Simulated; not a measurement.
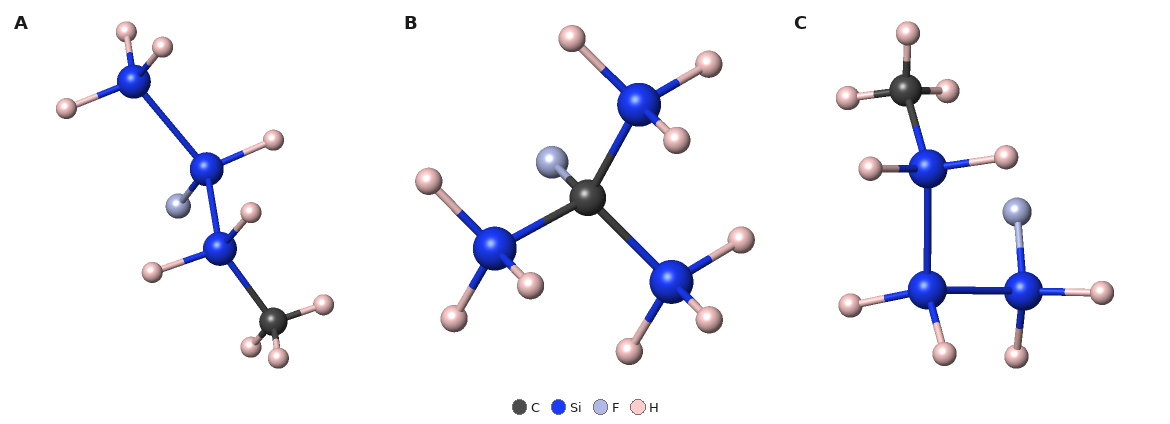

(Drawn from a calculation with the program.)

> Match each picture to its SMILES.
(1) C[SiH2][SiH2][SiH2]F
(2) FC([SiH3])([SiH3])[SiH3]
(3) C[SiH2][Si@@H](F)[SiH3]

A is (3), B is (2), C is (1).

Cost: 3 timed runs behind this (inputs of 14 atoms) needed 8.5 to 36 s of wall time each, on one NVIDIA H100 GPU, with 2 threads of AMD EPYC 7R13. The hosts and some GPUs were shared with other jobs. The program was a development build.
